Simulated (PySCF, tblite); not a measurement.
# C₄H₇BCl₂S: geometry, infrared bands and NMR shifts

Wanted: the infrared bands and NMR shifts of C₄H₇BCl₂S (`ClB(Cl)CC1CSC1`), by calculation.

The runs use tblite 0.8.0 and PySCF 2.14.0, with density-fitted response routines of our own; the level of theory stands in each step. All values are computed, except where a source is named. Atoms count from 0, in the outputs and in this text.

## 1. Starting geometry

15 atoms, charge 0, multiplicity 1; geometry from: force field or distance geometry start.

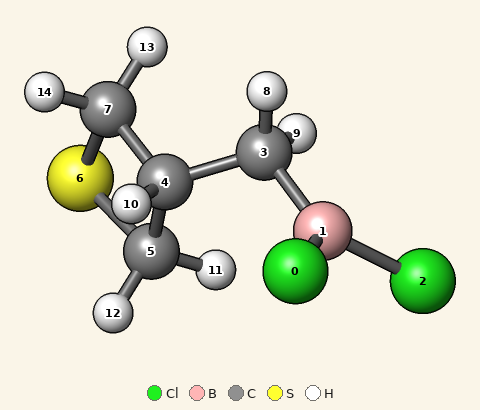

The starting geometry (chlorine green, boron pink, carbon grey, sulfur yellow, hydrogen white), atoms numbered.

## 2. Optimising the geometry with GFN2-xTB

Job settings and geometry (Å):

```
{"job": {"kind": "relax", "xc": "GFN2-xTB", "basis": "xTB"}, "charge": 0, "multiplicity": 1}
Cl     2.890600     1.450800    -0.831300
B      2.172400     0.038700     0.104000
Cl     3.078100    -0.608300     1.599300
C      0.825700    -0.657600    -0.379100
C     -0.365200     0.306900    -0.316800
C     -0.855600     0.626900     1.083900
S     -2.511700    -0.072300     0.853600
C     -1.671900    -0.339300    -0.732600
H      0.979800    -1.016800    -1.413400
H      0.621800    -1.555600     0.270100
H     -0.180300     1.231400    -0.917500
H     -0.303800     0.085100     1.889100
H     -0.906700     1.722900     1.282000
H     -1.588800    -1.430100    -0.964200
H     -2.188600     0.225100    -1.549000
```

Launch:

```bash
$ OMP_NUM_THREADS=1 python probes_run.py task.json out
```

One launch serves the whole session: the jobs run in the order shown.

Log:

```text
step      E/eV     max force
  0    -700.52964    2.070
  1    -700.76922    1.657
  2    -700.93052    0.770
  3    -700.96804    0.561
  4    -700.98595    0.372
  5    -700.99211    0.218
  6    -700.99869    0.160
  7    -701.00141    0.165
  8    -701.00325    0.116
  9    -701.00407    0.066
 10    -701.00459    0.054
 11    -701.00489    0.049
 12    -701.00511    0.034
 13    -701.00528    0.034
 14    -701.00543    0.038
 15    -701.00559    0.038
 16    -701.00577    0.033
 17    -701.00596    0.031
 18    -701.00611    0.034
 19    -701.00622    0.021
 20    -701.00630    0.022
 21    -701.00638    0.022
 22    -701.00645    0.020
 23    -701.00652    0.022
 24    -701.00660    0.023
 25    -701.00668    0.023
 26    -701.00677    0.025
 27    -701.00686    0.028
 28    -701.00695    0.025
 29    -701.00704    0.031
 30    -701.00719    0.036
 31    -701.00744    0.046
 32    -701.00781    0.065
 33    -701.00825    0.064
 34    -701.00861    0.040
 35    -701.00881    0.039
 36    -701.00897    0.034
 37    -701.00915    0.039
 38    -701.00935    0.038
 39    -701.00955    0.032
 40    -701.00977    0.037
 41    -701.01003    0.051
 42    -701.01034    0.060
 43    -701.01071    0.054
 44    -701.01113    0.045
 45    -701.01163    0.059
 46    -701.01220    0.059
 47    -701.01274    0.078
 48    -701.01124    0.150
 49    -701.01354    0.067
 50    -701.01390    0.054
 51    -701.01512    0.076
 52    -701.01548    0.080
 53    -701.01652    0.068
 54    -701.01711    0.062
 55    -701.01804    0.078
 56    -701.01892    0.085
 57    -701.01978    0.072
 58    -701.02036    0.061
 59    -701.02076    0.050
 60    -701.02102    0.039
 61    -701.02115    0.034
 62    -701.02126    0.030
 63    -701.02134    0.019
 64    -701.02144    0.017
 65    -701.02149    0.019
 66    -701.02156    0.017
 67    -701.02162    0.021
 68    -701.02172    0.023
 69    -701.02183    0.019
 70    -701.02193    0.021
 71    -701.02198    0.017
 72    -701.02202    0.017
 73    -701.02207    0.018
 74    -701.02213    0.017
 75    -701.02219    0.019
 76    -701.02223    0.017
 77    -701.02228    0.016
 78    -701.02234    0.022
 79    -701.02244    0.029
 80    -701.02258    0.029
 81    -701.02276    0.032
 82    -701.02293    0.032
 83    -701.02312    0.032
 84    -701.02335    0.040
 85    -701.02366    0.048
 86    -701.02407    0.062
 87    -701.02454    0.071
 88    -701.02501    0.055
 89    -701.02539    0.045
 90    -701.02563    0.039
 91    -701.02575    0.041
 92    -701.02589    0.060
 93    -701.02603    0.038
 94    -701.02624    0.021
 95    -701.02633    0.025
 96    -701.02645    0.024
 97    -701.02654    0.021
 98    -701.02658    0.012
 99    -701.02661    0.018
100    -701.02663    0.013
101    -701.02668    0.015
102    -701.02674    0.016
103    -701.02683    0.022
104    -701.02690    0.026
105    -701.02698    0.027
106    -701.02709    0.025
107    -701.02726    0.027
108    -701.02746    0.038
109    -701.02767    0.045
110    -701.02798    0.053
111    -701.02145    0.387
112    -701.02848    0.055
113    -701.02891    0.055
114    -701.03082    0.198
115    -701.03171    0.034
116    -701.03270    0.030
117    -701.03210    0.199
118    -701.03366    0.032
119    -701.03392    0.030
120    -701.03399    0.120
121    -701.03442    0.041
122    -701.03456    0.017
123    -701.03479    0.017
124    -701.03484    0.010
125    -701.03486    0.012
126    -701.03488    0.011
127    -701.03490    0.012
128    -701.03493    0.013
129    -701.03494    0.010
```

Step by step: (not every step is listed)

```tsv
step	energy from step 0 (eV)	largest force (eV/Å)
0	0.0000	2.0696
1	-0.2396	1.6571
2	-0.4009	0.7698
3	-0.4384	0.5613
4	-0.4563	0.3719
5	-0.4625	0.2181
6	-0.4691	0.1595
7	-0.4718	0.1647
8	-0.4736	0.1158
19	-0.4766	0.0215
30	-0.4776	0.0362
41	-0.4804	0.0505
52	-0.4858	0.0804
63	-0.4917	0.0190
74	-0.4925	0.0173
85	-0.4940	0.0476
96	-0.4968	0.0244
107	-0.4976	0.0273
118	-0.5040	0.0320
124	-0.5052	0.0104
125	-0.5052	0.0116
126	-0.5052	0.0110
127	-0.5053	0.0120
128	-0.5053	0.0132
129	-0.5053	0.0103
```

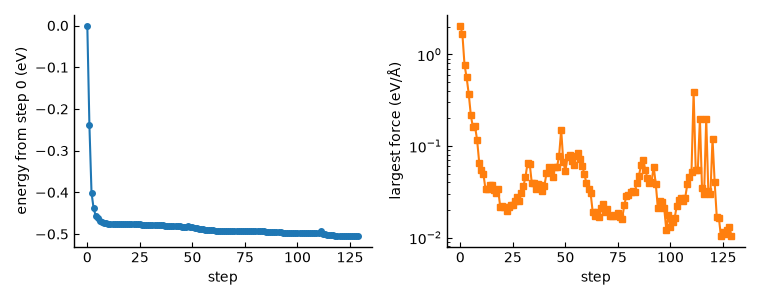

Energy and largest force along the relaxation.

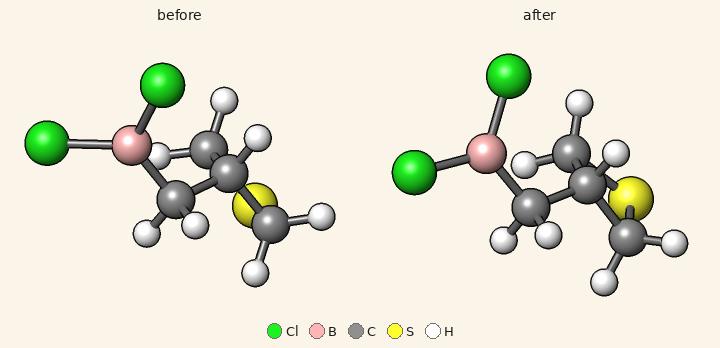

The geometry before (left) and after (right).

Distances of close pairs at the start and the end, largest changes first:

```tsv
bond	before (Å)	after (Å)	change (Å)
B1–Cl2	1.864	1.719	-0.145
Cl0–B1	1.840	1.715	-0.124
C3–H9	1.127	1.094	-0.033
C7–H14	1.119	1.087	-0.032
C7–H13	1.118	1.089	-0.029
C5–H12	1.115	1.087	-0.028
C5–H11	1.116	1.089	-0.028
C4–H10	1.118	1.092	-0.026
```

The end geometry stands in the next job.

## 3. Harmonic vibrations with GFN2-xTB

Job settings and geometry (Å):

```
{"job": {"kind": "ir", "xc": "GFN2-xTB", "basis": "xTB"}, "charge": 0, "multiplicity": 1}
Cl     2.357698     1.732210     0.303825
B      2.207647     0.028425     0.172732
Cl     3.570282    -0.946965     0.556944
C      0.852871    -0.654311    -0.307681
C     -0.367146     0.266963    -0.353203
C     -0.855529     0.770580     1.010385
S     -2.600985     0.378776     0.619992
C     -1.680697    -0.419363    -0.747472
H      1.002329    -1.070000    -1.310271
H      0.623922    -1.515931     0.326625
H     -0.162690     1.110398    -1.016642
H     -0.510033     0.168989     1.849696
H     -0.694022     1.825040     1.216890
H     -1.669320    -1.500254    -0.616987
H     -2.078742    -0.166567    -1.726745
```

Log:

```text
mode    cm-1     km/mol
  1      21.0      1.51
  2      50.2      4.11
  3      66.6      2.76
  4     107.7      0.16
  5     213.4      3.80
  6     247.2      0.77
  7     327.4      0.90
  8     346.7      3.13
  9     411.8      3.63
 10     531.3      0.98
 11     568.9      3.80
 12     737.7      8.38
 13     754.1     85.29
 14     778.6     13.29
 15     789.0     44.35
 16     839.3      1.95
 17     886.3      5.73
 18     941.7      5.42
 19     997.4     99.63
 20    1013.6      1.02
 21    1038.1      7.41
 22    1087.3      4.27
 23    1123.7     20.44
 24    1180.9     10.58
 25    1189.5      3.50
 26    1193.3      3.10
 27    1247.8     23.02
 28    1282.1      5.10
 29    1330.0     16.38
 30    1444.9      6.25
 31    1451.6      4.19
 32    1456.2      8.35
 33    2933.1      5.36
 34    2961.7     14.10
 35    2967.1     12.90
 36    2989.9      7.73
 37    2992.9     28.48
 38    3016.4     15.76
 39    3021.5     17.34
```

The strongest bands and the atoms that carry them (share of the mass-weighted mode):

```tsv
cm⁻¹	km/mol	atoms
754	85.3	B1 54 %, C7 15 %
789	44.4	B1 27 %, C3 14 %, H8 11 %, H9 11 %
997	99.6	B1 58 %, C3 20 %, H8 11 %
1124	20.4	C4 28 %, H10 19 %, C3 16 %
1248	23.0	H10 33 %, H9 24 %, H8 10 %
1330	16.4	H10 40 %, C4 24 %, H9 18 %, C3 12 %
2993	28.5	H13 59 %, H11 26 %
3022	17.3	H12 90 %
```

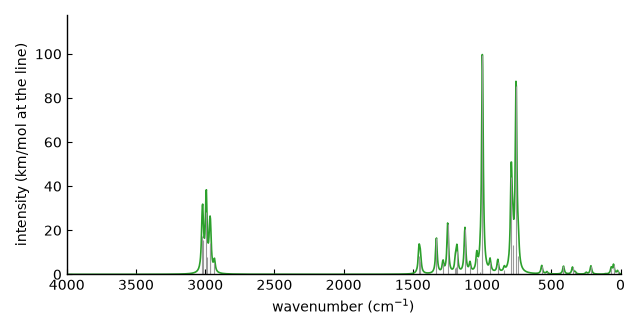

The infrared spectrum from these modes, unscaled. Lines are broadened to a width of 14 cm⁻¹ (Lorentzian).

## 4. NMR shieldings: PBE0/pcSseg-1

Settings changed since step 3:

```diff
@@ -1,2 +1,2 @@
-{"job": {"kind": "ir", "xc": "GFN2-xTB", "basis": "xTB"}, "charge": 0, "multiplicity": 1}
+{"job": {"kind": "nmr", "xc": "PBE0", "basis": "pcSseg-1"}, "charge": 0, "multiplicity": 1}
 Cl     2.357698     1.732210     0.303825
```

With the program's defaults for keys left out, this is: GIAO PBE0/pcSseg-1 NMR shielding, non-relativistic, gas phase.

Log:

```text
coarse grid: 14648 points
cycle   1  E = -1499.3238336580  dE =  1.047e+00  |g| = 3.427e-01  |ddm| = 3.611e+00
cycle   2  E = -1499.3272151505  dE = -3.381e-03  |g| = 3.515e-01  |ddm| = 7.106e-01
cycle   3  E = -1499.3578499960  dE = -3.063e-02  |g| = 4.777e-02  |ddm| = 3.405e-01
cycle   4  E = -1499.3583456069  dE = -4.956e-04  |g| = 2.180e-02  |ddm| = 7.482e-02
cycle   5  E = -1499.3584620671  dE = -1.165e-04  |g| = 5.383e-03  |ddm| = 2.517e-02
cycle   6  E = -1499.3584684797  dE = -6.413e-06  |g| = 1.583e-03  |ddm| = 5.542e-03
final grid: 128888 points
cycle   7  E = -1499.4049974353  dE = -4.528e-05  |g| = 8.944e-03  |ddm| = 3.169e-02
cycle   8  E = -1499.4049802737  dE =  1.716e-05  |g| = 1.181e-02  |ddm| = 1.915e-02
cycle   9  E = -1499.4050160360  dE = -3.576e-05  |g| = 1.120e-03  |ddm| = 1.288e-02
cycle  10  E = -1499.4050163077  dE = -2.717e-07  |g| = 2.652e-04  |ddm| = 1.477e-03
cycle  11  E = -1499.4050163241  dE = -1.639e-08  |g| = 5.210e-05  |ddm| = 2.401e-04
cycle  12  E = -1499.4050163247  dE = -6.444e-10  |g| = 1.515e-05  |ddm| = 7.302e-05
converged SCF energy = -1499.4050163247

GIAO shielding tensors (ppm)
atom      isotropic    diamagn.    paramagn.     s11        s22        s33       span
  0 Cl     664.432    1147.780    -483.348    360.346    702.940    930.009    569.663
  1 B       36.797     189.316    -152.519     -8.768     32.761     86.396     95.164
  2 Cl     661.431    1146.027    -484.596    360.166    732.817    891.309    531.143
  3 C      143.626     250.782    -107.156    123.467    133.084    174.328     50.860
  4 C      150.013     246.782     -96.769    125.636    158.850    165.553     39.917
  5 C      149.158     248.836     -99.679    132.472    137.401    177.601     45.129
  6 S      562.308    1054.314    -492.007    299.578    465.112    922.232    622.654
  7 C      149.800     248.802     -99.002    134.358    135.911    179.133     44.775
  8 H       30.223      30.185       0.038     25.940     29.776     34.951      9.011
  9 H       29.871      31.203      -1.333     25.429     31.772     32.411      6.982
 10 H       28.140      31.849      -3.710     24.861     28.970     30.587      5.726
 11 H       28.874      30.360      -1.486     25.067     29.472     32.084      7.017
 12 H       28.310      29.938      -1.627     23.733     28.184     33.014      9.281
 13 H       28.561      30.065      -1.504     25.263     27.637     32.783      7.520
 14 H       28.536      29.424      -0.889     24.685     26.306     34.615      9.929
```

It took 73 s on 1 thread of Intel Xeon at 2.70GHz, shared host; peak memory 0.86 GiB.

Shifts follow as δ = σ(reference) − σ, with reference shieldings (ppm) from runs at the same level and on the same kind of geometry: ¹H TMS 31.72, ¹³C TMS 186.9, ¹¹B BF3·OEt2 100.1, ³³S CS2 504, ³⁵Cl HCl 950. The references are single molecules in the gas phase. Atoms listed in one row are averaged.

```tsv
atoms	environment	σ (ppm)	δ (ppm)	δ scaled to CDCl3
C3	sp3 CH2 bonded to B	143.6	43.3	40.3
C5, C7	sp3 CH2 bonded to S	149.5	37.4	30.2
C4	sp3 CH in a ring	150.0	36.9	34.1
H10	hydrogen on an sp3 CH in a ring	28.14	3.58	3.48
H12, H14	hydrogen on an sp3 CH2 bonded to S	28.42	3.29	3.21
H11, H13	hydrogen on an sp3 CH2 bonded to S	28.72	3.00	2.93
H8, H9	hydrogen on an sp3 CH2 bonded to B	30.05	1.67	1.68
Cl0, Cl2	chlorine bonded to B	663	287	–
B1	boron bonded to C, 2 Cl	36.8	63.3	–
S6	sulfide sulfur	562	-59	–
```

The scaled column applies a straight-line fit of computed shieldings to shifts measured in CDCl3, with any fitted terms for Cl, Br or S neighbours (root-mean-square error 0.16 ppm for H, 1.9 ppm for C).

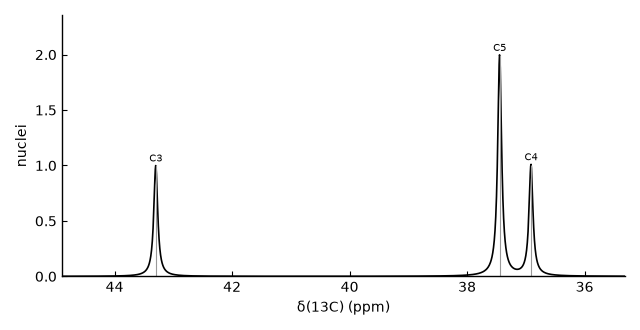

¹³C lines at the computed shifts, without couplings. Lines are broadened to a width of 0.08 ppm (Lorentzian).

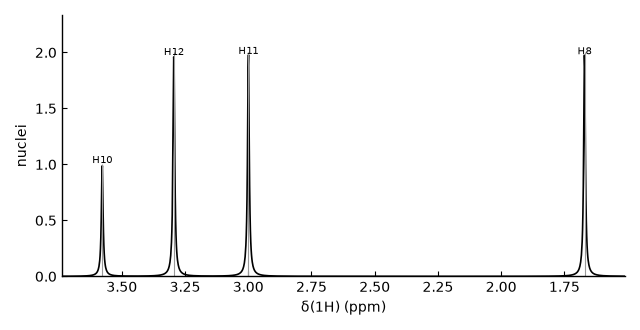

¹H lines at the computed shifts, without couplings. Lines are broadened to a width of 0.01 ppm (Lorentzian).

The run also stored atomic charges by several schemes (e):

```tsv
atoms	Mulliken	IAO	Hirshfeld	ESP fit
Cl0, Cl2	-0.17	-0.03	-0.04	-0.11
B1	0.46	0.15	0.18	0.21
C3	-0.35	-0.42	-0.15	-0.07
C4	-0.35	-0.10	-0.03	-0.23
C5, C7	-0.22	-0.33	-0.08	0.01
S6	-0.05	0.04	-0.04	-0.26
```

Hirshfeld charges:

Cl0 -0.03; B1 0.18; Cl2 -0.06; C3 -0.15; C4 -0.03; C5 -0.08; S6 -0.04; C7 -0.07; H8 0.05; H9 0.04; H10 0.03; H11 0.03; H12 0.03; H13 0.04; H14 0.04

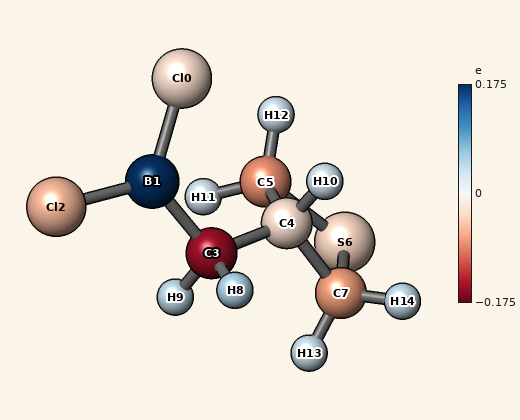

Hirshfeld charges, as colours on the atoms.

Mayer bond orders: Cl0–B1 1.19, B1–Cl2 1.18, B1–C3 1.01, C3–C4 1.00, C4–C5 0.99, C5–S6 1.01, S6–C7 1.01, C7–C4 0.99.

Ring of atoms C4, C5, S6, C7: NICS(0) -1.1, NICS(1) 0.8, NICS(1)zz 8.2 ppm (means of both faces).

Orbitals, density, ELF and potential are computed afterwards from the orbital file.

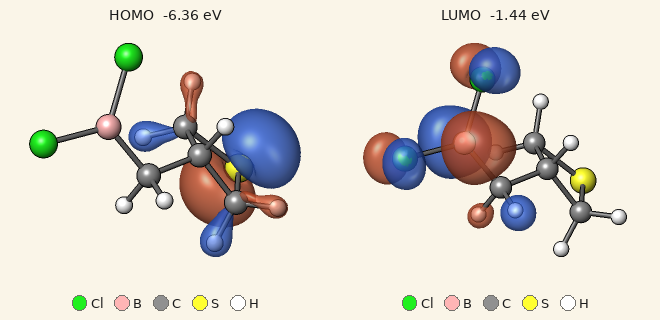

Frontier orbitals at PBE0/pcSseg-1; each surface holds 70 % of the orbital's density, blue and red mark the sign.

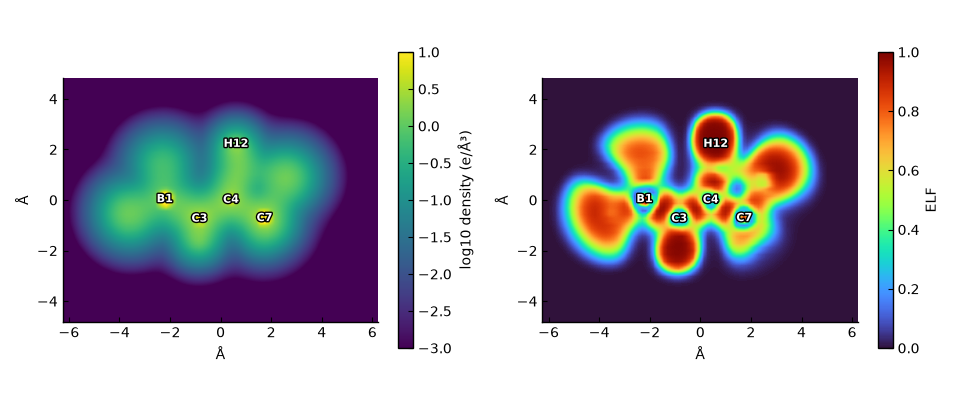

Density (left) and ELF (right) in a plane through or near 5 of the atoms.

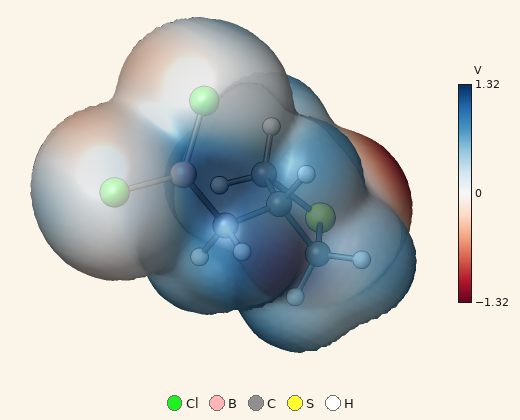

The potential that a unit positive charge feels on the 0.002 e/bohr³ surface, from -1.03 V near S6 to 1.32 V near B1.

## 5. What came out

```
                                                                quantity                       value
                               strongest single infrared mode (GFN2-xTB)        997 cm⁻¹, 100 km/mol
                                            zero-point energy (GFN2-xTB)               66.5 kcal/mol
 ¹³C shifts against TMS (PBE0/pcSseg-1, means over atoms taken as alike)        43.3, 37.4, 36.9 ppm
  ¹H shifts against TMS (PBE0/pcSseg-1, means over atoms taken as alike)  3.58, 3.29, 3.00, 1.67 ppm
³⁵Cl shifts against HCl (PBE0/pcSseg-1, means over atoms taken as alike)                     287 ppm
                             ¹¹B shifts against BF3·OEt2 (PBE0/pcSseg-1)                    63.3 ppm
                                  ³³S shifts against CS2 (PBE0/pcSseg-1)                     -59 ppm
                                   surface potential, least and greatest          -1.03 V and 1.32 V
```

In words: The optimisation took 129 steps and gained 0.505 eV; among the close pairs (by a distance rule), B1–Cl2 changed most, from 1.864 to 1.719 Å. No mode is imaginary among the 39: a minimum at this level. The strongest single mode, at 997 cm⁻¹, moves mainly B1. GFN2-xTB is a fitted tight-binding method: band positions and strengths are rough. Its intensities can rank the bands wrongly. At PBE0/pcSseg-1: The largest span, 623 ppm, is at S6, where the paramagnetic term is -492 ppm. At PBE0/pcSseg-1, counted by nearest atom on the grid, the HOMO lies on S6 80 %, the LUMO on B1 58 %; Cl0, Cl2 about 13 % each.
